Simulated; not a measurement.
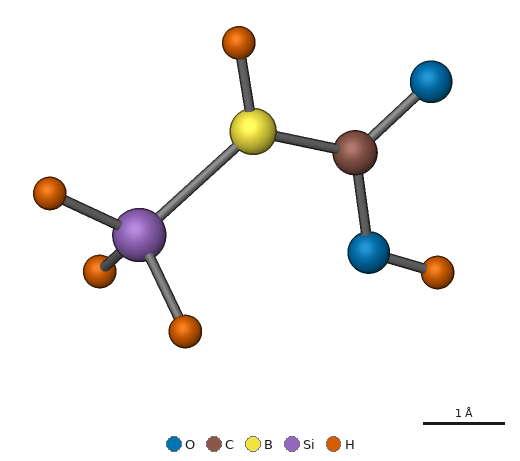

CH5BO2Si, before the relaxation. A ball-and-stick model, seen at a tilt.

The run was meant to prepare an end point of a later path (hydrogen shift) calculation, from a guessed geometry; whether the relaxed structure still is that end point isn't judged here.

Theory: RKS PBE-D4/6-31G.

Input
```yaml
crystal:
  periodic: [false, false, false]
  atoms:
    - { symbol: O, position_ang: [0.2384, -2.6589, 0.1941] }
    - { symbol: C, position_ang: [0.2173, -1.3706, 0.3578] }
    - { symbol: O, position_ang: [0.7211, -0.8409, 1.5175] }
    - { symbol: B, position_ang: [-0.2671, -0.4063, -0.7484] }
    - { symbol: Si, position_ang: [-0.3109, 1.5049, -0.5314] }
    - { symbol: H, position_ang: [1.1209, -1.435, 2.252] }
    - { symbol: H, position_ang: [-0.7653, -0.869, -1.7341] }
    - { symbol: H, position_ang: [1.1152, 1.9793, -0.3526] }
    - { symbol: H, position_ang: [-0.8964, 2.1729, -1.6558] }
    - { symbol: H, position_ang: [-1.0899, 1.8724, 0.7039] }
basis:
  gaussian: { orbitals: "6-31G" }
hamiltonian:
  xc: pbe
  dispersion: d4
relax:
  f_tol: 0.02
  max_steps: 50
output:
  orbitals: {}
```

Command:
```bash
dft run input.yaml --threads 1 --pin off --max-ram 2048MiB --backend cpu --events-out ev --progress --plain --runs-dir out
```

**What does the optimiser find from here?**

O1 moves most after the best rigid fit: 1.45 Å. By element the largest moves are O 1.45 Å, H 1.24 Å, B 0.55 Å, C 0.21 Å, Si 0.14 Å. Some distances before and after: B4–Si5 1.924 → 2.025 Å, Si5–H9 1.433 → 1.517 Å, O1–C2 1.299 → 1.259 Å, O3–H6 1.026 → 0.998 Å. Among the angles between lasting bonds that change: C2–O3–H6 121.7° → 110.3°, O1–C2–B4 122.3° → 114.9°, B4–Si5–H8 107.7° → 114.0°. Among other motions, groups turn about C2–B4 by about 85°, B4–Si5 by about 55°. Over 23 accepted moves (25 points after the start) the energy falls by 14.8 kcal/mol. The largest force component goes from 4.2 to 0.0081 eV/Å. The line search rejected the trial steps at points 8, 13 of the run, counted from 0.

The structure at the end:

```xyz
10

O     1.2856   -1.8114   -0.3337
C     0.4107   -1.2921    0.4087
O     0.3633   -1.4735    1.7718
B    -0.6181   -0.3937   -0.3261
Si   -0.2570    1.5742   -0.6389
H     1.1102   -2.0656    2.0686
H    -1.5888   -0.9168   -0.8065
H     1.0944    2.0386   -0.1405
H    -0.3885    1.9337   -2.1065
H    -1.3285    2.3554    0.1061
```

After the run, drawn alike:

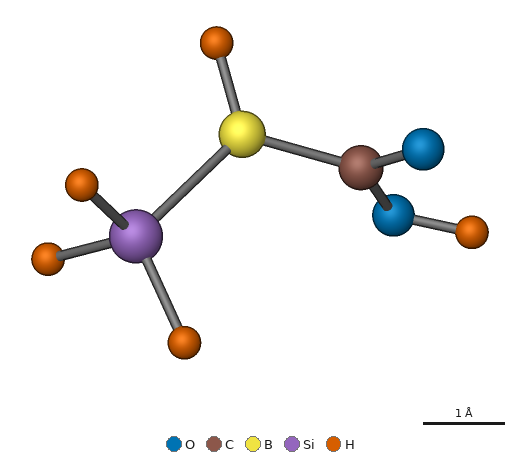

Time and hardware: the PBE-D4/6-31G relaxation behind this (10 atoms in its input) needed 67 s (wall time) on one thread of Arm Neoverse V2, with a peak memory of 0.15 GiB. The host was shared, so the time is rough. The program was a development build.
